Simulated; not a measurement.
# Run report: Au2Si2F, geometry relaxation (part 1 of 3)

Au2Si2F (5 atoms in the cell), computed with DFT, PBE, plane waves, PAW, Ueff = 4 eV on Au d, no spin polarisation.

The structure is a generated one, with these elements put on the sites of a known structure type; it need not be a known phase. Figures and captions count atoms from 1; the log counts them from 0 in places.

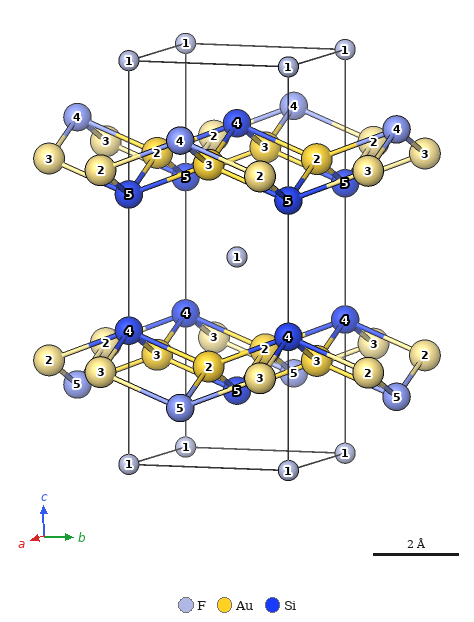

The starting structure (ball-and-stick view of the cell 2 times as large as that of the calculation, set on its symmetry axes, seen slightly off an axis; neighbours outside the cell are drawn fainter; atoms are numbered from 1 in the order of the input).

Input
```yaml
crystal:
  lattice:
    - [0.0, 4.019259, 0.0]
    - [4.019259, 0.0, 0.0]
    - [2.009629, 2.009629, -4.819612]
  atoms:
    - { symbol: F, position: [0.0, 0.0, 0.0] }
    - { symbol: Au, position: [0.75, 0.25, 0.5] }
    - { symbol: Au, position: [0.25, 0.75, 0.5] }
    - { symbol: Si, position: [0.3312, 0.3312, 0.3376] }
    - { symbol: Si, position: [0.6688, 0.6688, 0.6624] }
  symmetry: { tolerance: 0.0003 }
kpoints:
  mp_grid: { grid: [5, 5, 5], shift: [0, 0, 0] }
magnetization:
  spin_polarized: false
scf:
  occupations: { method: fermi_dirac, width: 0.0761 }
hamiltonian:
  pseudopotentials: { kind: paw }
  xc: pbe
  hubbard: { sites: [{ species: Au, l: d, u_eff: 4.0 }], double_counting: amf }
basis:
  ecutwfc: 420
output:
  forces: true
  stress: true
  eigenvalues: true
relax:
  max_steps: 40
  cell: {}
```

Command:
```bash
dft run input.yaml --threads 1 --pin off --max-ram 2560MiB --backend cpu --events-out ev --progress --plain --runs-dir out
```

What the program printed
```
F: projections on atomic orbitals take those of the free atom [He] 2s2 2p5, of charge +0.00 (hamiltonian.pseudopotentials.projection_atoms); the dataset's partial waves leave at most 1.6e-8 of an orbital's norm unspanned inside its sphere
Au: projections on atomic orbitals take those of the free atom [Kr 4d10 4f14] 5s2 5p6 5d10 6s1, of charge +0.00 (hamiltonian.pseudopotentials.projection_atoms); the dataset's partial waves leave at most 9.9e-5 of an orbital's norm unspanned inside its sphere
Si: projections on atomic orbitals take those of the free atom [Ne] 3s2 3p2, of charge +0.00 (hamiltonian.pseudopotentials.projection_atoms); the dataset's partial waves leave at most 6.1e-8 of an orbital's norm unspanned inside its sphere
Engine: dft, aarch64-unknown-linux-gnu
Pseudopotentials: kind: paw
Pseudopotential: F, paw, valence charge 7, recommended cutoff 420 eV (normal), F.paw
Pseudopotential: Au, paw, valence charge 19, recommended cutoff 420 eV (normal), Au.paw
Pseudopotential: Si, paw, valence charge 4, recommended cutoff 420 eV (normal), Si.paw
Functional definition: PBE
  parameter kappa = 0.804
  parameter beta = 0.06672455060314922
  exchange = pbe_x(kappa = kappa, mu = beta*pi^2/3)
  correlation = pbe_c(beta = beta)
Crystal: 5 atoms, lattice volume = 77.858 Å³
Basis set: ecut = 420 eV, 1509 PW (Γ), exchange–correlation on 54×54×80 points (8 copies of the dense FFT grid, shifted against one another)
Bands: 32, of which v1, the nominal top of the filled ones, is band 27 counted from 1 (26 counted from 0)
Symmetry: 16 space group operations
Space group: I4/mmm (ITA 139), of the structure as read, at distance tolerance 1.3e-3 Å
k-points: 18 of 125
Non-local potential: F, projectors of the file, l = 0: 2, l = 1: 2, l = 2: 1
Non-local potential: Au, projectors of the file, l = 0: 3, l = 1: 2, l = 2: 2, l = 3: 1
Non-local potential: Si, projectors of the file, l = 0: 2, l = 1: 2, l = 2: 2
PAW form: soft (Blöchl's): semilocal exchange-correlation on the pseudo side does not see the compensation charge
PAW one-centre angular grid: F, 110 points (default); XC on 64 Gauss nodes
PAW one-centre angular grid: Au, 590 points (default); XC on 64 Gauss nodes
PAW one-centre angular grid: Si, 110 points (default); XC on 64 Gauss nodes
Initial wavefunctions: pseudopotential atomic-orbital guess
Functional: x = pbe(κ = 0.804, μ = 0.2195149727645171), c = pbe(β = 0.06672455060314922)
SCF iter   1: F=—  HF=-28377.232542 eV  |F-HF|=—  |Δ(HF+E_count)|=         —  Δρ=2.99e-1  dr2=8.52e1  ethr=3.10e-3  ⟨swp⟩=7.4  Hψ=2704  notcnv=0
preconditioner: auto → LDOS  [metal: Δε(μ)=0.036 eV  Ē_g=10.127 eV  σ=0.076 eV  W_gap=0.12  n_scr=22 (ndim 8)  ℏωp=25.6 eV  f_vac=0.024  D(μ)=6.52/eV (n_scr^D=76)  β→1.0]
SCF iter   2: F=—  HF=-28367.942688 eV  |F-HF|=—  |Δ(HF+E_count)|=    9.29e0  Δρ=1.22e-1  dr2=1.24e1  ethr=3.10e-3  ⟨swp⟩=3.2  Hψ=1231  notcnv=0
SCF iter   3: F=—  HF=-28369.926647 eV  |F-HF|=—  |Δ(HF+E_count)|=    1.98e0  Δρ=3.55e-2  dr2=3.66e-1  ethr=3.10e-3  ⟨swp⟩=3.0  Hψ=1178  notcnv=0
SCF iter   4: F=—  HF=-28370.413308 eV  |F-HF|=—  |Δ(HF+E_count)|=   4.87e-1  Δρ=1.71e-2  dr2=2.36e-1  ethr=6.91e-4  ⟨swp⟩=2.9  Hψ=1306  notcnv=0  defer=6
SCF iter   5: F=—  HF=-28370.360375 eV  |F-HF|=—  |Δ(HF+E_count)|=   5.29e-2  Δρ=5.91e-3  dr2=2.34e-2  ethr=4.46e-4  ⟨swp⟩=2.2  Hψ=959  notcnv=0  defer=6
SCF iter   6: F=—  HF=-28370.358412 eV  |F-HF|=—  |Δ(HF+E_count)|=   1.96e-3  Δρ=1.68e-3  dr2=3.84e-3  ethr=4.41e-5  ⟨swp⟩=2.3  Hψ=945  notcnv=0  defer=6
SCF iter   7: F=—  HF=-28370.357932 eV  |F-HF|=—  |Δ(HF+E_count)|=   4.80e-4  Δρ=8.92e-4  dr2=1.14e-3  ethr=7.25e-6  ⟨swp⟩=1.2  Hψ=572  notcnv=0  defer=6
SCF iter   8: F=—  HF=-28370.357674 eV  |F-HF|=—  |Δ(HF+E_count)|=   2.58e-4  Δρ=1.61e-4  dr2=2.33e-5  ethr=2.16e-6  ⟨swp⟩=2.0  Hψ=650  notcnv=0  defer=6
SCF iter   9: F=—  HF=-28370.357664 eV  |F-HF|=—  |Δ(HF+E_count)|=   9.47e-6  Δρ=2.10e-5  dr2=3.04e-7  ethr=4.40e-8  ⟨swp⟩=2.0  Hψ=772  notcnv=0  defer=6
SCF iter  10: F=-28370.357664 eV  HF=-28370.357664 eV  |F-HF|=2.33e-9  |Δ(HF+E_count)|=   2.24e-8  Δρ=2.06e-6  dr2=3.71e-9  ethr=1.89e-10  ⟨swp⟩=8.7  Hψ=2712  notcnv=0
SCF 1 converged in 10 iterations: F = -28370.357664 eV  dr2 = 3.71e-9
  greatest PAW one-centre occupation: 1.000 electrons in one spin orbital (limit 2), on the Au atom at site 2 (counted from 0), in its partial waves of l = 0
relax step   1: F+E_penalty+E_count = -28370.35766427 eV  Δ(F+E_penalty+E_count) = +0.000e0 eV  max|allowed force component| = 8.314e0 eV/Å  Δτ_max = 0.0000 Å  P = +64.403 GPa  Ω = 77.858 Å³  (10 SCF iters, dr2 threshold 1.00e-7 eV, accepted)
Crystal: 5 atoms, lattice volume = 85.782 Å³
Basis set: ecut = 420 eV, 1661 PW (Γ), exchange–correlation on 54×54×80 points (8 copies of the dense FFT grid, shifted against one another)
Initial density: handed on by an earlier stage of this run
Initial wavefunctions: those handed on with the density
iter 1 solved again at ethr=4.39e-4 eV; its pass at ethr=3.10e-3 eV (dr2=2.33e-1 eV) is discarded
SCF iter   1: F=—  HF=-28375.082190 eV  |F-HF|=—  |Δ(HF+E_count)|=         —  Δρ=1.50e-2  dr2=2.39e-1  ethr=4.39e-4  ⟨swp⟩=1.0  Hψ=3276  notcnv=0
preconditioner: auto → LDOS  [metal: Δε(μ)=0.146 eV  Ē_g=9.757 eV  σ=0.076 eV  W_gap=0.44  n_scr=30 (ndim 8)  ℏωp=24.4 eV  f_vac=0.022  D(μ)=1.09/eV (n_scr^D=2)  β→1.0]
SCF iter   2: F=—  HF=-28375.022481 eV  |F-HF|=—  |Δ(HF+E_count)|=   5.97e-2  Δρ=1.19e-2  dr2=9.62e-2  ethr=4.39e-4  ⟨swp⟩=3.0  Hψ=1073  notcnv=0
SCF iter   3: F=—  HF=-28375.004535 eV  |F-HF|=—  |Δ(HF+E_count)|=   1.79e-2  Δρ=4.90e-3  dr2=1.65e-2  ethr=1.81e-4  ⟨swp⟩=2.0  Hψ=1147  notcnv=0  defer=5
SCF iter   4: F=—  HF=-28375.001457 eV  |F-HF|=—  |Δ(HF+E_count)|=   3.08e-3  Δρ=8.82e-4  dr2=7.42e-4  ethr=3.12e-5  ⟨swp⟩=2.0  Hψ=903  notcnv=0  defer=5
SCF iter   5: F=—  HF=-28375.001268 eV  |F-HF|=—  |Δ(HF+E_count)|=   1.88e-4  Δρ=2.24e-4  dr2=4.06e-5  ethr=1.40e-6  ⟨swp⟩=2.5  Hψ=1004  notcnv=0  defer=5
SCF iter   6: F=—  HF=-28375.001276 eV  |F-HF|=—  |Δ(HF+E_count)|=   8.21e-6  Δρ=3.80e-5  dr2=8.16e-7  ethr=7.66e-8  ⟨swp⟩=2.0  Hψ=725  notcnv=0  defer=5
SCF iter   7: F=-28375.001276 eV  HF=-28375.001276 eV  |F-HF|=2.33e-9  |Δ(HF+E_count)|=   3.45e-8  Δρ=5.56e-6  dr2=1.51e-8  ethr=9.43e-10  ⟨swp⟩=7.2  Hψ=2490  notcnv=0
SCF 2 converged in 7 iterations: F = -28375.001276 eV  dr2 = 1.51e-8
relax step   2: F+E_penalty+E_count = -28375.00127639 eV  Δ(F+E_penalty+E_count) = -4.644e0 eV  max|allowed force component| = 4.277e0 eV/Å  Δτ_max = 0.1519 Å  P = +22.446 GPa  Ω = 85.782 Å³  energy of the carried Pulay correction = -1.000e-2 eV  (7 SCF iters, dr2 threshold 5.00e-7 eV, accepted)
[... from here on the SCF iterations and repeated set-up lines of each step are left out, up to the last step ...]
SCF 3 converged in 7 iterations: F = -28376.445611 eV  dr2 = 9.12e-8
relax step   3: F+E_penalty+E_count = -28376.44561055 eV  Δ(F+E_penalty+E_count) = -1.444e0 eV  max|allowed force component| = 1.593e0 eV/Å  Δτ_max = 0.1946 Å  P = +8.409 GPa  Ω = 87.049 Å³  energy of the carried Pulay correction = -1.151e-2 eV  (7 SCF iters, dr2 threshold 5.00e-7 eV, accepted)
SCF 4 converged in 6 iterations: F = -28376.692869 eV  dr2 = 4.68e-7
relax step   4: F+E_penalty+E_count = -28376.69286939 eV  Δ(F+E_penalty+E_count) = -2.473e-1 eV  max|allowed force component| = 3.748e-1 eV/Å  Δτ_max = 0.0320 Å  P = +1.528 GPa  Ω = 90.688 Å³  energy of the carried Pulay correction = -1.573e-2 eV  (6 SCF iters, dr2 threshold 5.00e-7 eV, accepted)
SCF 5 converged in 6 iterations: F = -28376.742277 eV  dr2 = 3.77e-8
relax step   5: F+E_penalty+E_count = -28376.74227688 eV  Δ(F+E_penalty+E_count) = -4.941e-2 eV  max|allowed force component| = 1.847e-1 eV/Å  Δτ_max = 0.0075 Å  P = +0.155 GPa  Ω = 91.062 Å³  energy of the carried Pulay correction = -1.615e-2 eV  (6 SCF iters, dr2 threshold 5.00e-7 eV, accepted)
SCF 6 converged in 7 iterations: F = -28376.801677 eV  dr2 = 1.74e-7
relax step   6: F+E_penalty+E_count = -28376.80167675 eV  Δ(F+E_penalty+E_count) = -5.940e-2 eV  max|allowed force component| = 3.540e-1 eV/Å  Δτ_max = 0.0671 Å  P = -2.199 GPa  Ω = 91.638 Å³  energy of the carried Pulay correction = -1.680e-2 eV  (7 SCF iters, dr2 threshold 5.00e-7 eV, accepted)
SCF 7 converged in 7 iterations: F = -28376.847923 eV  dr2 = 9.11e-8
relax step   7: F+E_penalty+E_count = -28376.84792282 eV  Δ(F+E_penalty+E_count) = -4.625e-2 eV  max|allowed force component| = 5.304e-1 eV/Å  Δτ_max = 0.0545 Å  P = -1.932 GPa  Ω = 89.508 Å³  energy of the carried Pulay correction = -1.438e-2 eV  (7 SCF iters, dr2 threshold 5.00e-7 eV, accepted)
SCF 8 converged in 7 iterations: F = -28376.884958 eV  dr2 = 3.01e-8
relax step   8: F+E_penalty+E_count = -28376.88495807 eV  Δ(F+E_penalty+E_count) = -3.704e-2 eV  max|allowed force component| = 2.813e-1 eV/Å  Δτ_max = 0.0649 Å  P = -0.423 GPa  Ω = 86.934 Å³  energy of the carried Pulay correction = -1.138e-2 eV  (7 SCF iters, dr2 threshold 5.00e-7 eV, accepted)
SCF 9 converged in 7 iterations: F = -28376.905418 eV  dr2 = 9.40e-8
relax step   9: F+E_penalty+E_count = -28376.90541764 eV  Δ(F+E_penalty+E_count) = -2.046e-2 eV  max|allowed force component| = 1.690e-1 eV/Å  Δτ_max = 0.0674 Å  P = -0.388 GPa  Ω = 85.252 Å³  energy of the carried Pulay correction = -9.364e-3 eV  (7 SCF iters, dr2 threshold 5.00e-7 eV, accepted)
SCF 10 converged in 7 iterations: F = -28376.954242 eV  dr2 = 3.46e-7
relax step  10: F+E_penalty+E_count = -28376.95424249 eV  Δ(F+E_penalty+E_count) = -4.882e-2 eV  max|allowed force component| = 4.566e-1 eV/Å  Δτ_max = 0.0963 Å  P = +0.503 GPa  Ω = 82.297 Å³  energy of the carried Pulay correction = -5.725e-3 eV  (7 SCF iters, dr2 threshold 5.00e-7 eV, accepted)
SCF 11 converged in 7 iterations: F = -28377.013547 eV  dr2 = 2.33e-7
relax step  11: F+E_penalty+E_count = -28377.01354658 eV  Δ(F+E_penalty+E_count) = -5.930e-2 eV  max|allowed force component| = 6.796e-1 eV/Å  Δτ_max = 0.1122 Å  P = +0.692 GPa  Ω = 79.620 Å³  energy of the carried Pulay correction = -2.311e-3 eV  (7 SCF iters, dr2 threshold 5.00e-7 eV, accepted)
SCF 12 converged in 7 iterations: F = -28377.031019 eV  dr2 = 3.14e-7
relax step  12: F+E_penalty+E_count = -28377.03101928 eV  Δ(F+E_penalty+E_count) = -1.747e-2 eV  max|allowed force component| = 2.587e-1 eV/Å  Δτ_max = 0.1917 Å  P = -4.824 GPa  Ω = 82.281 Å³  energy of the carried Pulay correction = -5.705e-3 eV  (7 SCF iters, dr2 threshold 5.00e-7 eV, accepted)
SCF 13 converged in 7 iterations: F = -28377.074488 eV  dr2 = 2.60e-7
relax step  13: F+E_penalty+E_count = -28377.07448829 eV  Δ(F+E_penalty+E_count) = -4.347e-2 eV  max|allowed force component| = 1.200e-1 eV/Å  Δτ_max = 0.1441 Å  P = +1.555 GPa  Ω = 80.813 Å³  energy of the carried Pulay correction = -3.846e-3 eV  (7 SCF iters, dr2 threshold 5.00e-7 eV, accepted)
SCF 14 converged in 6 iterations: F = -28377.078756 eV  dr2 = 1.54e-7
relax step  14: F+E_penalty+E_count = -28377.07875561 eV  Δ(F+E_penalty+E_count) = -4.267e-3 eV  max|allowed force component| = 1.950e-2 eV/Å  Δτ_max = 0.0437 Å  P = +0.053 GPa  Ω = 81.389 Å³  energy of the carried Pulay correction = -4.579e-3 eV  (6 SCF iters, dr2 threshold 5.00e-7 eV, accepted)
SCF 15 converged in 5 iterations: F = -28377.079124 eV  dr2 = 1.89e-7
relax step  15: F+E_penalty+E_count = -28377.07912437 eV  Δ(F+E_penalty+E_count) = -3.688e-4 eV  max|allowed force component| = 4.093e-3 eV/Å  Δτ_max = 0.0083 Å  P = -0.033 GPa  Ω = 81.375 Å³  energy of the carried Pulay correction = -4.561e-3 eV  (5 SCF iters, dr2 threshold 2.21e-7 eV, accepted)
SCF 16 converged in 5 iterations: F = -28377.079112 eV  dr2 = 3.02e-9
relax step  16: F+E_penalty+E_count = -28377.07911154 eV  Δ(F+E_penalty+E_count) = +1.283e-5 eV  max|allowed force component| = 1.787e-3 eV/Å  Δτ_max = 0.0028 Å  P = +0.012 GPa  Ω = 81.402 Å³  energy of the carried Pulay correction = -4.596e-3 eV  (5 SCF iters, dr2 threshold 1.08e-8 eV, accepted)
SCF 17 converged in 9 iterations: F = -28377.663670 eV  dr2 = 2.36e-11
relax step  17: F+E_penalty+E_count = -28377.66367040 eV  Δ(F+E_penalty+E_count) = -5.846e-1 eV  max|allowed force component| = 4.142e-2 eV/Å  Δτ_max = 0.0000 Å  P = +7.765 GPa  Ω = 81.402 Å³  stress off target by 1.15e1 GPa  SCF on the basis re-selected at this cell (its energy is not comparable with the rows above)  (9 SCF iters)
SCF 18 converged in 7 iterations: F = -28377.799347 eV  dr2 = 7.27e-8
relax step  18: F+E_penalty+E_count = -28377.79934657 eV  Δ(F+E_penalty+E_count) = -1.357e-1 eV  max|allowed force component| = 2.170e-1 eV/Å  Δτ_max = 0.1209 Å  P = +5.929 GPa  Ω = 83.656 Å³  energy of the carried Pulay correction = -3.270e-3 eV  (7 SCF iters, dr2 threshold 5.00e-7 eV, accepted)
SCF 19 converged in 7 iterations: F = -28377.881285 eV  dr2 = 2.37e-7
relax step  19: F+E_penalty+E_count = -28377.88128549 eV  Δ(F+E_penalty+E_count) = -8.194e-2 eV  max|allowed force component| = 6.246e-2 eV/Å  Δτ_max = 0.0066 Å  P = +0.625 GPa  Ω = 88.021 Å³  energy of the carried Pulay correction = -1.138e-2 eV  (7 SCF iters, dr2 threshold 5.00e-7 eV, accepted)
SCF 20 converged in 7 iterations: F = -28377.882044 eV  dr2 = 2.74e-7
relax step  20: F+E_penalty+E_count = -28377.88204442 eV  Δ(F+E_penalty+E_count) = -7.589e-4 eV  max|allowed force component| = 3.562e-1 eV/Å  Δτ_max = 0.1540 Å  P = +0.544 GPa  Ω = 91.539 Å³  energy of the carried Pulay correction = -1.983e-2 eV  (7 SCF iters, dr2 threshold 5.00e-7 eV, accepted)
SCF 21 converged in 6 iterations: F = -28377.907764 eV  dr2 = 2.34e-8
relax step  21: F+E_penalty+E_count = -28377.90776365 eV  Δ(F+E_penalty+E_count) = -2.572e-2 eV  max|allowed force component| = 1.582e-1 eV/Å  Δτ_max = 0.0395 Å  P = -0.127 GPa  Ω = 93.645 Å³  energy of the carried Pulay correction = -2.469e-2 eV  (6 SCF iters, dr2 threshold 5.00e-7 eV, accepted)
SCF 22 converged in 6 iterations: F = -28377.918778 eV  dr2 = 1.02e-7
relax step  22: F+E_penalty+E_count = -28377.91877760 eV  Δ(F+E_penalty+E_count) = -1.101e-2 eV  max|allowed force component| = 8.286e-2 eV/Å  Δτ_max = 0.0878 Å  P = -0.156 GPa  Ω = 96.407 Å³  energy of the carried Pulay correction = -3.050e-2 eV  (6 SCF iters, dr2 threshold 5.00e-7 eV, accepted)
SCF 23 converged in 6 iterations: F = -28377.921729 eV  dr2 = 2.55e-8
relax step  23: F+E_penalty+E_count = -28377.92172875 eV  Δ(F+E_penalty+E_count) = -2.951e-3 eV  max|allowed force component| = 2.192e-2 eV/Å  Δτ_max = 0.0270 Å  P = +0.097 GPa  Ω = 95.562 Å³  energy of the carried Pulay correction = -2.857e-2 eV  (6 SCF iters, dr2 threshold 4.29e-7 eV, accepted)
SCF 24 converged in 5 iterations: F = -28377.921333 eV  dr2 = 2.83e-8
relax step  24: F+E_penalty+E_count = -28377.92133314 eV  Δ(F+E_penalty+E_count) = +3.956e-4 eV  max|allowed force component| = 1.154e-3 eV/Å  Δτ_max = 0.0060 Å  P = +0.000 GPa  Ω = 95.791 Å³  energy of the carried Pulay correction = -2.910e-2 eV  (5 SCF iters, dr2 threshold 7.26e-8 eV, accepted)
SCF 25 converged in 8 iterations: F = -28377.963644 eV  dr2 = 3.34e-11
relax step  25: F+E_penalty+E_count = -28377.96364390 eV  Δ(F+E_penalty+E_count) = -4.231e-2 eV  max|allowed force component| = 1.619e-2 eV/Å  Δτ_max = 0.0000 Å  P = +0.473 GPa  Ω = 95.791 Å³  stress off target by 9.06e-1 GPa  SCF on the basis re-selected at this cell (its energy is not comparable with the rows above)  (8 SCF iters)
SCF 26 converged in 6 iterations: F = -28377.971927 eV  dr2 = 4.24e-8
relax step  26: F+E_penalty+E_count = -28377.97192735 eV  Δ(F+E_penalty+E_count) = -8.283e-3 eV  max|allowed force component| = 1.642e-2 eV/Å  Δτ_max = 0.0595 Å  P = +0.162 GPa  Ω = 98.278 Å³  energy of the carried Pulay correction = -2.142e-3 eV  (6 SCF iters, dr2 threshold 5.00e-7 eV, accepted)
SCF 27 converged in 6 iterations: F = -28377.976713 eV  dr2 = 1.79e-7
relax step  27: F+E_penalty+E_count = -28377.97671291 eV  Δ(F+E_penalty+E_count) = -4.786e-3 eV  max|allowed force component| = 4.556e-2 eV/Å  Δτ_max = 0.0952 Å  P = +0.168 GPa  Ω = 101.731 Å³  energy of the carried Pulay correction = -6.109e-3 eV  (6 SCF iters, dr2 threshold 3.52e-7 eV, accepted)
SCF 28 converged in 5 iterations: F = -28377.972036 eV  dr2 = 2.53e-7
relax step  28: F+E_penalty+E_count = -28377.97203559 eV  Δ(F+E_penalty+E_count) = +4.677e-3 eV  max|allowed force component| = 5.084e-2 eV/Å  Δτ_max = 0.0640 Å  P = -0.157 GPa  Ω = 104.594 Å³  energy of the carried Pulay correction = -1.053e-2 eV  (5 SCF iters, dr2 threshold 5.00e-7 eV, rejected (line search))
SCF 29 converged in 9 iterations: F = -28377.976519 eV  dr2 = 2.35e-12
```

Run time: the run behind this (5 atoms in its input) took 2.3 min (wall time) on one thread of Arm Neoverse V2, with a peak memory of 0.48 GiB. The host was shared, so the time is rough. The program was a development build.
